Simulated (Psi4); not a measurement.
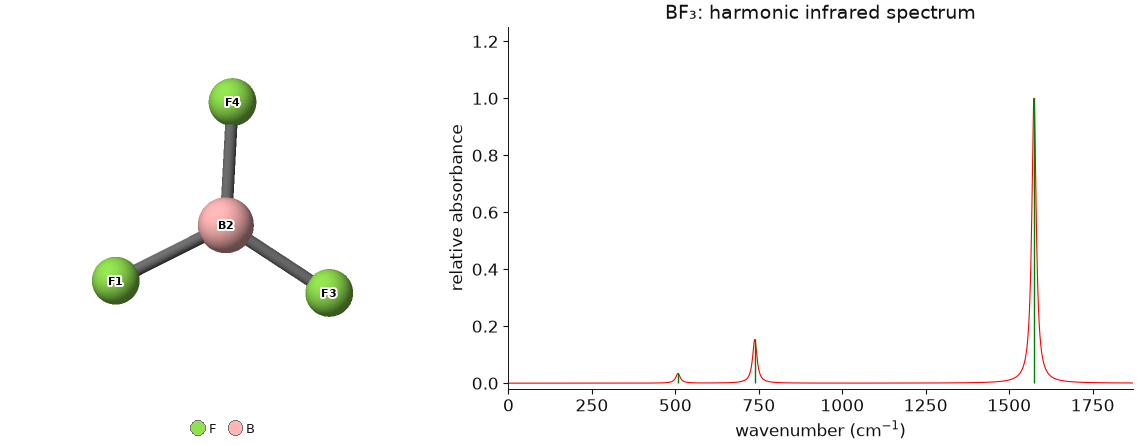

Infrared spectrum of BF₃, SMILES FB(F)F. Unscaled harmonic wavenumbers and double-harmonic intensities, HF/6-31G(d) with Psi4 1.11, at a geometry relaxed at this level, isolated molecule. Modes within 2 cm⁻¹ of each other count as one line, with their intensities summed. Lorentzian lines of 16 cm⁻¹ full width. Close modes add up in the curve.

### List the modes.

| cm⁻¹ | km/mol |
| --- | --- |
| 507.9 (×2) | 32.9 |
| 738.0 | 148.8 |
| 942.4 | 0.0 |
| 1574.3 (×2) | 969.1 |

Known limits of this run: double-zeta basis; Hartree-Fock puts harmonic wavenumbers well above measured bands, often by about a tenth and by far more where static correlation matters.

The Psi4 run behind this (4 atoms in its input) took 11 s of wall time on one thread of AMD EPYC 7B13 (Zen 3). The command was `psi4 -i bf3.in -o bf3.out -n 1`. The host was shared with other jobs.
